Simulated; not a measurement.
# Simulated STM of Pt(100)-(2x1)-C, bridge site, part 2 of 3

Aim: Tersoff-Hamann images and vacuum spectra of Pt(100)-(2x1)-C, bridge site.

Plane-wave DFT, PBEsol, built-in PAW (the session's first sound run).

So far, work function, upper face (eV): step 2 (relaxing the slab) 5.90.

## (3) Images and spectra

This step: plane-wave DFT, PBEsol, built-in PAW; Tersoff-Hamann images.

In the Tersoff-Hamann model the current follows the density of the states between the Fermi level and the bias, at the tip's place. That density is a faint tail, so the mesh is dense, empty bands are added and converged tightly, and narrow windows give the spectrum.

File input.yaml:

```yaml
crystal:
  lattice:
    - [5.5437171645, 0.0, 0.0]
    - [0.0, 2.7718585823, 0.0]
    - [0.0, 0.0, 24.5393299853]
  atoms:
    - { symbol: Pt, position: [0.25, 0.5, 0.3463827254] }
    - { symbol: Pt, position: [0.75, 0.5, 0.3463827254] }
    - { symbol: Pt, position: [0.0, 0.0, 0.4262545068] }
    - { symbol: Pt, position: [0.5, 0.0, 0.4262545068] }
    - { symbol: Pt, position: [0.25, 0.5, 0.5051991852] }
    - { symbol: Pt, position: [0.75, 0.5, 0.5066753593] }
    - { symbol: Pt, position: [-0.0120255015, 0.0, 0.5896456684] }
    - { symbol: Pt, position: [0.5120255015, 0.0, 0.5896456684] }
    - { symbol: C, position: [0.25, 0.0, 0.635162564] }
kpoints:
  mp_grid: { grid: [12, 22, 1] }
hamiltonian:
  xc: pbesol
scf:
  occupations: { method: fermi_dirac, width: 0.05 }
  convergence: { dr2_threshold: 1.0e-09 }
  n_extra_bands: 20
efield:
  axis: 3
  dipole_correction: true
  ramp_position: 0.97
  ramp_width: 0.06
output:
  band_densities:
    - { e_range: [-0.3, 0] }
    - { e_range: [-1.0, 0] }
    - { e_range: [-2.0, 0] }
    - { e_range: [0, 0.3] }
    - { e_range: [0, 1.0] }
    - { e_range: [0, 2.0] }
    - { e_range: [-2.0, -1.8] }
    - { e_range: [-1.8, -1.6] }
    - { e_range: [-1.6, -1.4] }
    - { e_range: [-1.4, -1.2] }
    - { e_range: [-1.2, -1.0] }
    - { e_range: [-1.0, -0.8] }
    - { e_range: [-0.8, -0.6] }
    - { e_range: [-0.6, -0.4] }
    - { e_range: [-0.4, -0.2] }
    - { e_range: [-0.2, 0.0] }
    - { e_range: [0.0, 0.2] }
    - { e_range: [0.2, 0.4] }
    - { e_range: [0.4, 0.6] }
    - { e_range: [0.6, 0.8] }
    - { e_range: [0.8, 1.0] }
    - { e_range: [1.0, 1.2] }
    - { e_range: [1.2, 1.4] }
    - { e_range: [1.4, 1.6] }
    - { e_range: [1.6, 1.8] }
    - { e_range: [1.8, 2.0] }
  band_residual_tolerance: 0.0001
  dos: { projected: true, e_range: [-5, 4] }
  write_potential: true
  write_density: true
  volumetric_format: npy
```

Command:

```bash
dft run input.yaml --threads 4 --pin off --max-ram 6144MiB --backend cpu --events-out ev --progress --plain --runs-dir out
```

Numbers of over 12 decimals in the logs are rounded to 6 here.

The program printed:

```text
[...]
Crystal: 9 atoms, lattice volume = 377.081 Å³
Basis set: ecut = 420 eV, 7385 PW (Γ)
Bands: 94, of which v1, the nominal top of the filled ones, is band 74 counted from 1 (73 counted from 0)
Symmetry: 4 space group operations
[...]
k-points: 84 of 264
[...]
SCF iter   1: F=—  HF=-99311.784501 eV  |F-HF|=—  |Δ(HF+E_count)|=         —  Δρ=1.15e-2  dr2=7.51e0  ethr=1.77e-3  p=-0.101 e·Å  D=-4.86e-2 V/Å  ΔV_dip=1.19 eV  dr2_dipole=3.25e0  V_vac-E_F(+/−)=6.42/5.23 eV  ⟨swp⟩=7.8  Hψ=34919  notcnv=0  defer=500
[...]
SCF iter  15: F=-99311.613295 eV  HF=-99311.613295 eV  |F-HF|=9.17e-10  |Δ(HF+E_count)|=  5.09e-10  Δρ=1.52e-7  dr2=2.76e-10  ethr=1.00e-12  p=-0.010 e·Å  D=-4.60e-3 V/Å  ΔV_dip=0.11 eV  dr2_dipole=5.99e-11  V_vac-E_F(+/−)=5.92/5.80 eV  ⟨swp⟩=19.8  Hψ=33322  notcnv=0
SCF 1 converged in 15 iterations: F = -99311.613295 eV  dr2 = 2.76e-10
[...]
SCF converged after 15 iterations
Free energy (F): -99311.613295 eV
[...]
Internal energy: -99311.504738 eV  (E = F + TS)
E sigma→0 (E₀):  -99311.559017 eV
Entropy (-TS):   -0.108556 eV (-12.062 meV/atom)
Fermi energy:    3.734979 eV
Dipole field:    D = -0.004612 V/Å  (p = -0.009611 e·Å, saw-weighted, corrected)
Work function:   Φ+ = 5.9163 eV   Φ− = 5.8031 eV
[...]
--- Band table (eV; the first three rows and the last of 84) ---
  k-point 0: bands = [... 70 lower, 3.2803, 3.4841, 3.6268, 3.6418, 3.8386, 3.8432, 4.1493, 4.3055, ... 16 higher]
  k-point 1: bands = [... 70 lower, 3.1332, 3.2960, 3.4983, 3.6495, 3.7190, 3.7962, 4.2733, 4.6177, ... 16 higher]
  k-point 2: bands = [... 70 lower, 3.0244, 3.1485, 3.3408, 3.5073, 3.6851, 3.8295, 4.4672, 4.8195, ... 16 higher]
  k-point 83: bands = [... 70 lower, 3.6784, 3.8287, 3.8674, 4.6106, 5.5606, 6.0758, 6.0892, 6.3799, ... 16 higher]
--- Band densities, each state counted as filled ---
  window                                       electrons  max residual (eV)  cut levels
  e_range: [-0.3, 0]                            3.704545             5.6e-6           0
  e_range: [-1, 0]                             11.916667             5.6e-6           0
  e_range: [-2, 0]                             24.151515             5.6e-6           0
  e_range: [0, 0.3]                             3.212121             2.0e-5           0
  e_range: [0, 1]                               6.053030             4.5e-5           0
  e_range: [0, 2]                               9.886364             4.5e-5           0
  e_range: [-2, -1.8]                           2.507576             3.0e-6           0
  e_range: [-1.8, -1.6]                         2.681818             2.9e-6           0
  e_range: [-1.6, -1.4]                         2.143939             3.0e-6           0
  e_range: [-1.4, -1.2]                         2.250000             2.8e-6           0
  e_range: [-1.2, -1]                           2.651515             2.8e-6           0
  e_range: [-1, -0.8]                           2.272727             3.0e-6           0
  e_range: [-0.8, -0.6]                         2.500000             3.0e-6           0
  e_range: [-0.6, -0.4]                         1.954545             2.9e-6           0
  e_range: [-0.4, -0.2]                         3.000000             3.0e-6           0
  e_range: [-0.2, 0]                            2.189394             5.6e-6           0
  e_range: [0, 0.2]                             2.545455             2.0e-5           0
  e_range: [0.2, 0.4]                           1.136364             2.5e-5           0
  e_range: [0.4, 0.6]                           0.969697             1.7e-5           0
  e_range: [0.6, 0.8]                           0.659091             4.3e-5           0
  e_range: [0.8, 1]                             0.742424             4.5e-5           0
  e_range: [1, 1.2]                             0.878788             3.2e-5           0
  e_range: [1.2, 1.4]                           0.939394             3.2e-5           0
  e_range: [1.4, 1.6]                           0.750000             2.5e-5           0
  e_range: [1.6, 1.8]                           0.666667             3.4e-5           0
  e_range: [1.8, 2]                             0.598485             2.0e-5           0
```

Wall time 2.6 min (4 threads of Arm Neoverse V1, shared host); peak memory 3.1 GiB; 10 min of CPU time.

Numbers from this step:

| Item | Value |
| --- | --- |
| energy at zero smearing | -99311.5590 eV |
| work function, upper face | 5.916 eV |
| work function, lower face | 5.803 eV |
| dipole along the normal | -0.009611 e·Å |
| decay constant at -0.3 V | 1.462 Å⁻¹ |
| decay constant at -1 V | 1.445 Å⁻¹ |
| decay constant at -2 V | 1.465 Å⁻¹ |
| decay constant at +0.3 V | 1.367 Å⁻¹ |
| decay constant at +1 V | 1.328 Å⁻¹ |
| decay constant at +2 V | 1.265 Å⁻¹ |
| step between the vacuum levels | 0.1132 eV |

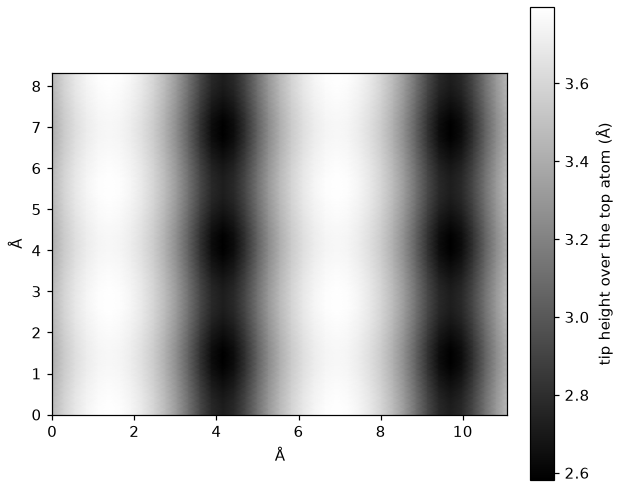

Tip height over the top atom over a1 and a2. Constant current at the density 2.535e-05 e/Å^3, sample bias +2 V. The cell is repeated, with its origin at the lower left corner.

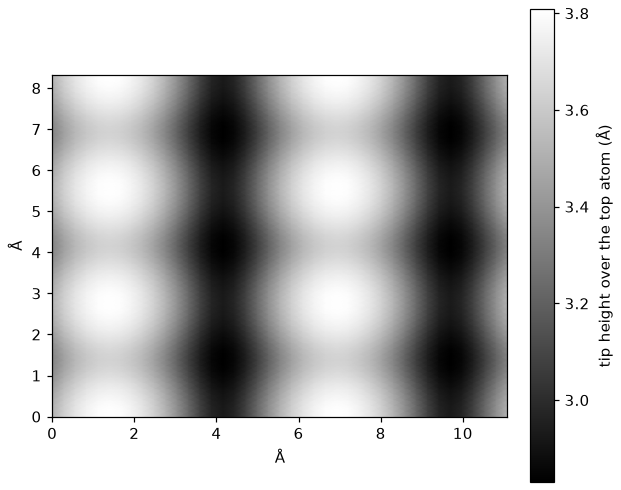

Tip height over the top atom over a1 and a2. Constant current at the density 1.227e-06 e/Å^3, sample bias -0.3 V. The cell is repeated, with its origin at the lower left corner.

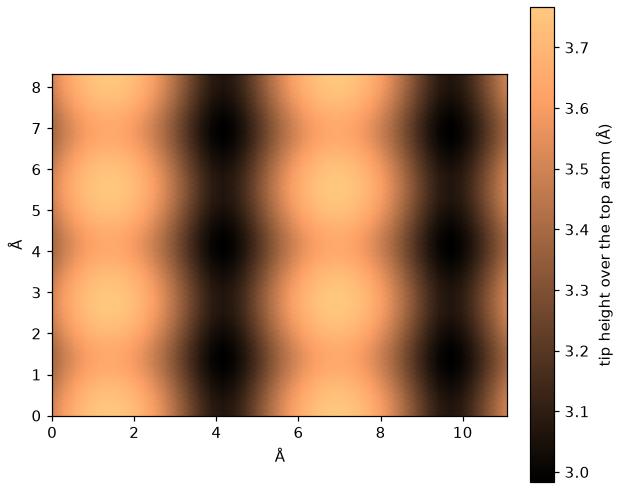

Tip height over the top atom over a1 and a2. Constant current at the density 4.308e-06 e/Å^3, sample bias -1 V. The cell is repeated, with its origin at the lower left corner.

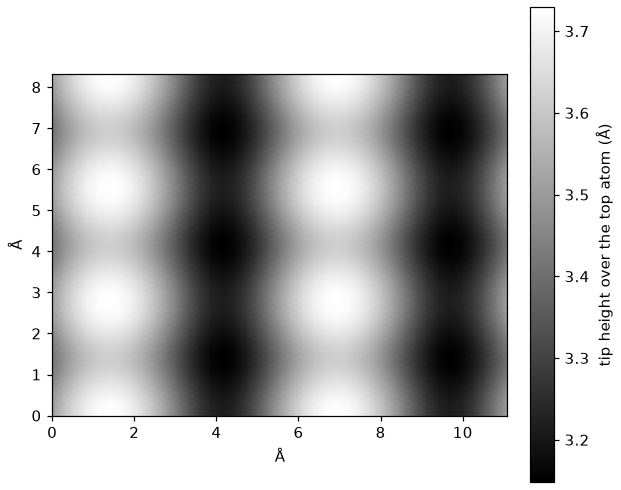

Tip height over the top atom over a1 and a2. Constant current at the density 7.282e-06 e/Å^3, sample bias -2 V. The cell is repeated, with its origin at the lower left corner.

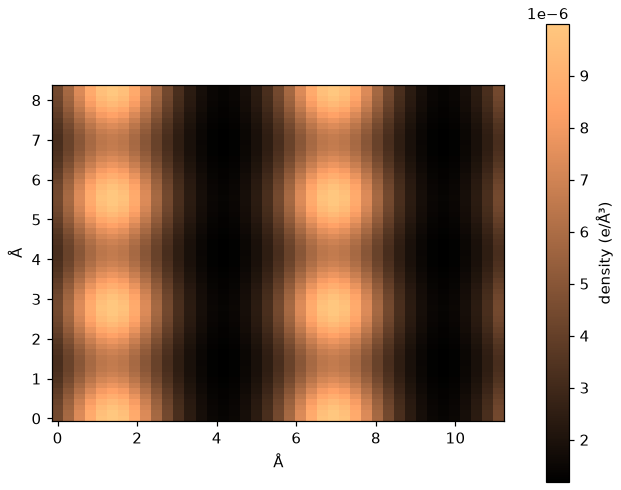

Density over a1 and a2. Constant height 3.5 Å over the top atom, sample bias -1 V. The cell is repeated, with its origin at the lower left corner.

The local density of states 4 A over the top atom by energy, zero at the Fermi level; values in e/(Å³ eV):

| energy (eV) | mean over the cell | over C (atom 9) | over Pt (atom 7) |
| --- | --- | --- | --- |
| -1.90 | 6.0e-7 | 8.6e-7 | 6.4e-7 |
| -1.70 | 8.6e-7 | 1.2e-6 | 9.1e-7 |
| -1.50 | 5.4e-7 | 8.2e-7 | 5.7e-7 |
| -1.30 | 6.8e-7 | 1.1e-6 | 7.0e-7 |
| -1.10 | 6.4e-7 | 1.1e-6 | 6.6e-7 |
| -0.90 | 7.6e-7 | 1.2e-6 | 7.8e-7 |
| -0.70 | 1.2e-6 | 2.3e-6 | 1.2e-6 |
| -0.50 | 1.2e-6 | 2.6e-6 | 1.3e-6 |
| -0.30 | 1.0e-6 | 2.3e-6 | 1.1e-6 |
| -0.10 | 8.4e-7 | 2.0e-6 | 8.8e-7 |
| 0.10 | 1.5e-6 | 3.3e-6 | 1.4e-6 |
| 0.30 | 1.8e-6 | 3.7e-6 | 1.7e-6 |
| 0.50 | 2.7e-6 | 5.5e-6 | 2.6e-6 |
| 0.70 | 2.9e-6 | 6.0e-6 | 2.7e-6 |
| 0.90 | 2.6e-6 | 5.2e-6 | 2.4e-6 |
| 1.10 | 5.3e-6 | 1.1e-5 | 5.1e-6 |
| 1.30 | 7.3e-6 | 1.5e-5 | 6.7e-6 |
| 1.50 | 5.5e-6 | 1.1e-5 | 5.0e-6 |
| 1.70 | 2.5e-6 | 5.0e-6 | 2.5e-6 |
| 1.90 | 3.4e-6 | 7.2e-6 | 3.2e-6 |

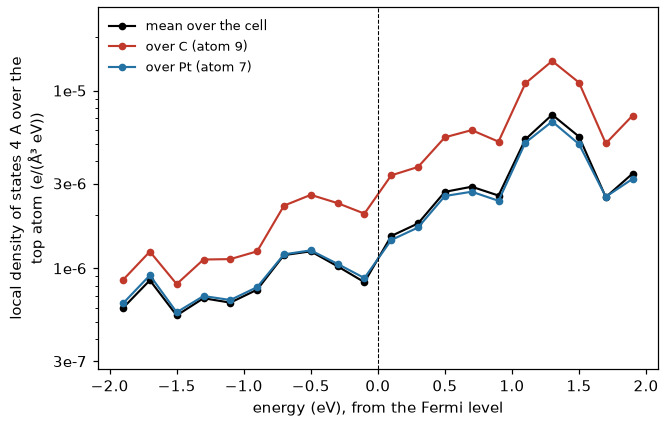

Local density of states 4 A over the top atom, plotted against energy.

States from 0 to 2 eV. Planar mean of the window's density against height over the top atom:

| height over the top atom (Å) | planar mean of the window's density (e/Å³) |
| --- | --- |
| 1.50 | 0.00459 |
| 1.75 | 0.00237 |
| 2.00 | 0.00123 |
| 2.25 | 6.4e-4 |
| 2.50 | 3.3e-4 |
| 2.75 | 1.7e-4 |
| 3.00 | 9.2e-5 |
| 3.25 | 4.8e-5 |
| 3.50 | 2.5e-5 |
| 3.75 | 1.3e-5 |
| 4.00 | 7.1e-6 |
| 4.25 | 3.8e-6 |
| 4.50 | 2.0e-6 |
| 4.75 | 1.1e-6 |
| 5.00 | 5.9e-7 |
| 5.25 | 3.2e-7 |
| 5.50 | 1.7e-7 |
| 5.75 | 9.4e-8 |
| 6.00 | 5.2e-8 |
| 6.25 | 2.9e-8 |
| 6.50 | 1.6e-8 |
| 6.75 | 8.9e-9 |
| 7.00 | 5.0e-9 |

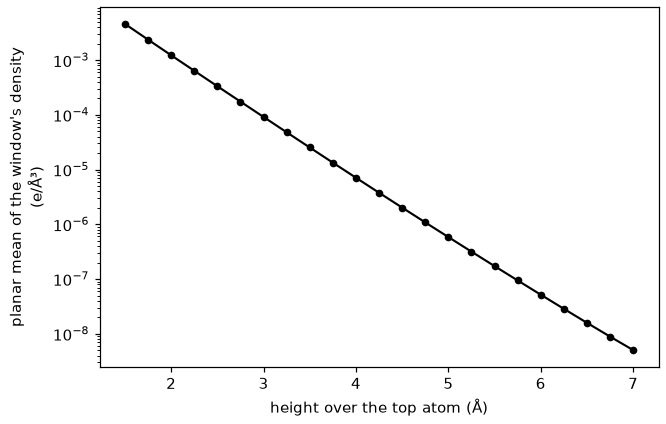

Planar mean of the window's density against height over the top atom.

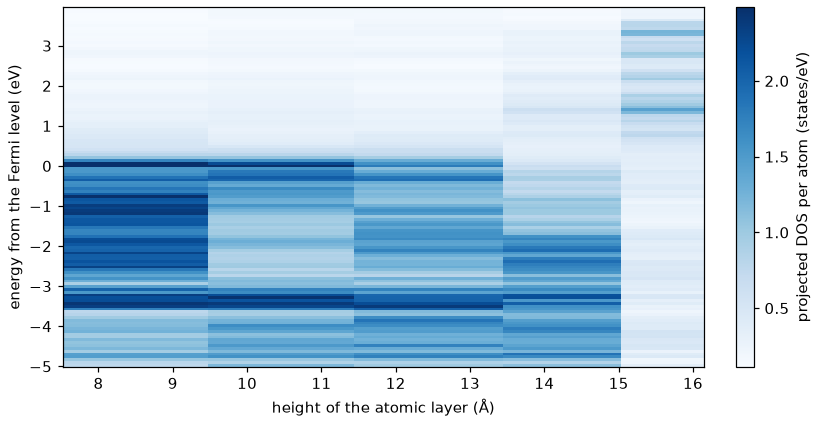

Projected DOS per atom over height of the atomic layer and energy from the Fermi level. Layers: Pt2 Pt2 Pt2 Pt2 C from below.

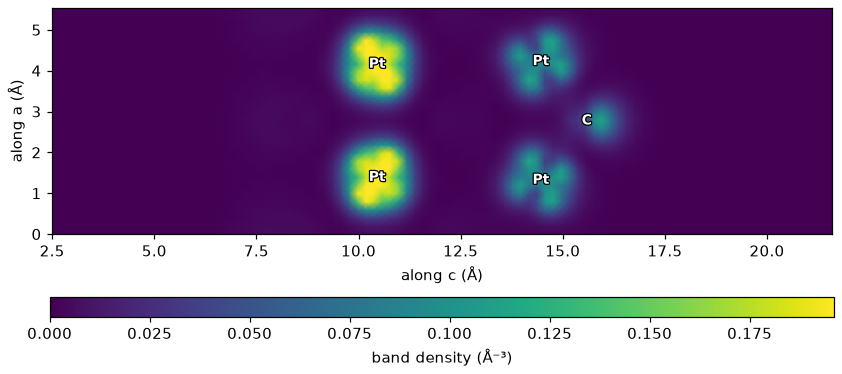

Band density in the ca plane at fractional y = 0.000, with atoms of Pt and C within 0.2 Å of it. The map starts off the cell's origin, so that atoms lie inside it. The far vacuum is left out of the map.

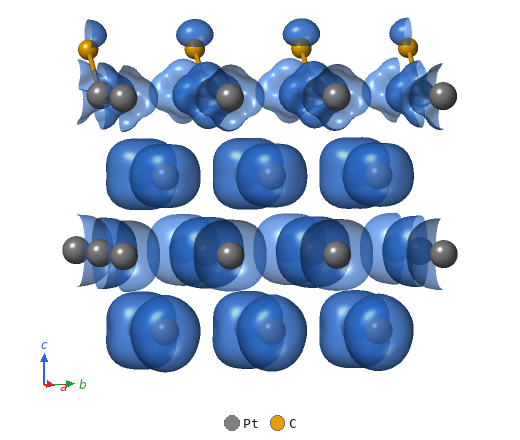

Surface of band density = 0.044 Å⁻³, which holds about 70 % of the integral of its size. 1×3×1 cells are drawn. Bonds to atoms that aren't drawn are left out.

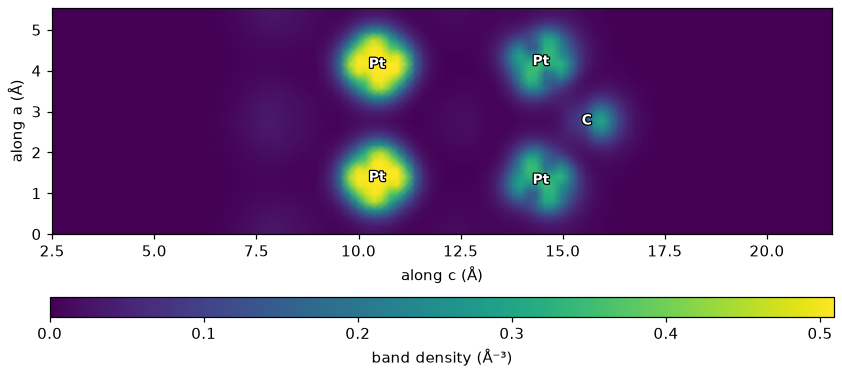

Band density in the ca plane at fractional y = 0.000, with atoms of Pt and C within 0.2 Å of it. The map starts off the cell's origin, so that atoms lie inside it. The far vacuum is left out of the map.

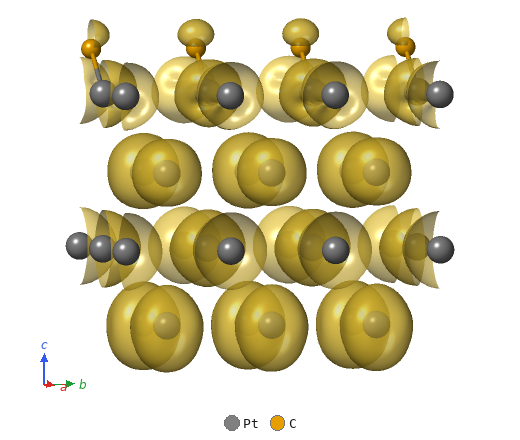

Surface of band density = 0.12 Å⁻³, which holds about 70 % of the integral of its size. 1×3×1 cells are drawn. Bonds to atoms that aren't drawn are left out.

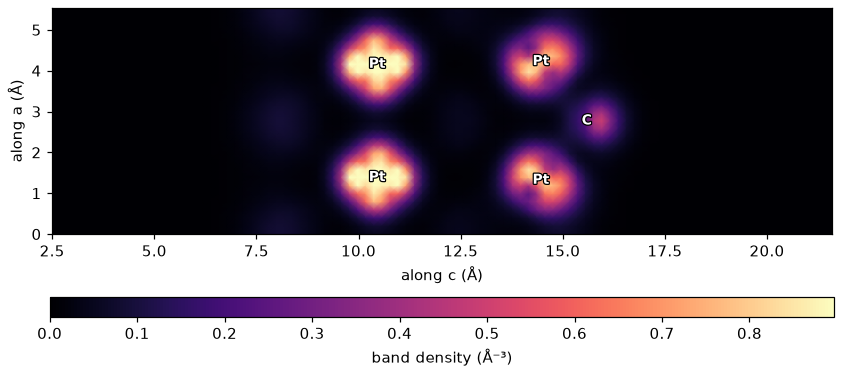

Band density in the ca plane at fractional y = 0.000, with atoms of Pt and C within 0.2 Å of it. The map starts off the cell's origin, so that atoms lie inside it. The far vacuum is left out of the map.

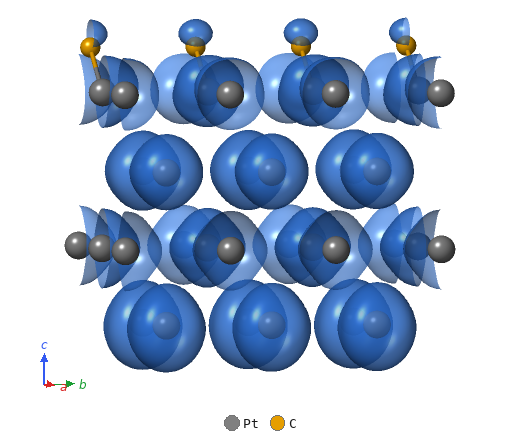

Surface of band density = 0.22 Å⁻³, which holds about 70 % of the integral of its size. 1×3×1 cells are drawn. Bonds to atoms that aren't drawn are left out.

By hand: a state at energy E under a flat barrier decays with κ = 0.512 √(barrier in eV) Å⁻¹. For the window at +0.3 V the mean barrier is 5.92 − (+0.15) = 5.77 eV, so κ = 1.23 Å⁻¹ for states at the zone centre; the fit gives 1.37 Å⁻¹. It is larger, as for states with momentum along the surface, which decay faster.

Over the biases and setpoints the corrugation runs from 0.58 to 1.2 Å.

(Continued in part 3 of 3.)

[Logs are printed without paths, hosts, clocks, repeated set-up lines and the standing remarks that a program may print on its own settings, such as how far it seeks lower states.]

[Hosts, paths, dates, database ids (printed as entryN), source tags and the programs' standing remarks are cut or masked in the printed files.]
